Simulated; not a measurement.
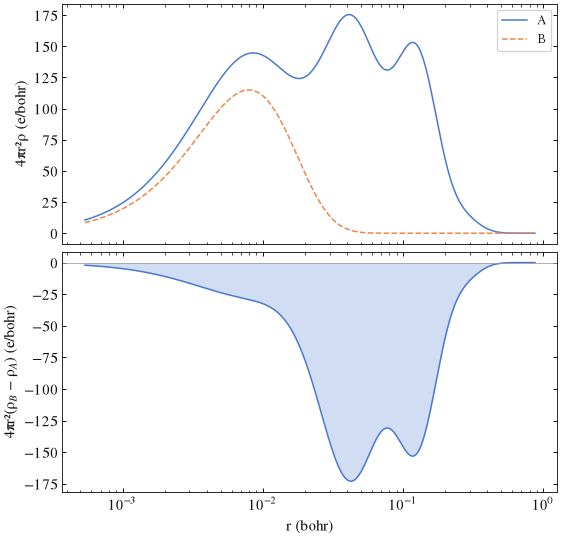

Two charge states of neptunium were computed: Np⁶³⁺ in [Ar] 3d10 4s2; Np⁹¹⁺ in 1s2. Method: Dirac Kohn-Sham, LB94 model potential, spin-unpolarised, spherical densities, finite nucleus; computed with the in-house radial solver.

The plot shows both radial densities and the radial density of run B less that of run A; on the logarithmic r axis, areas aren't charges.

**Assign A and B and describe the change of the density.**

A is Np⁶³⁺ in [Ar] 3d10 4s2; B is Np⁹¹⁺ in 1s2. B holds hardly more charge than A anywhere and 28 electrons fewer where it is negative (most at r = 0.042 bohr), a net change of −28.

Of two timed runs behind this, the shorter needed 0.04 s of wall time and the longer 0.15 s, on one thread (processor not recorded).
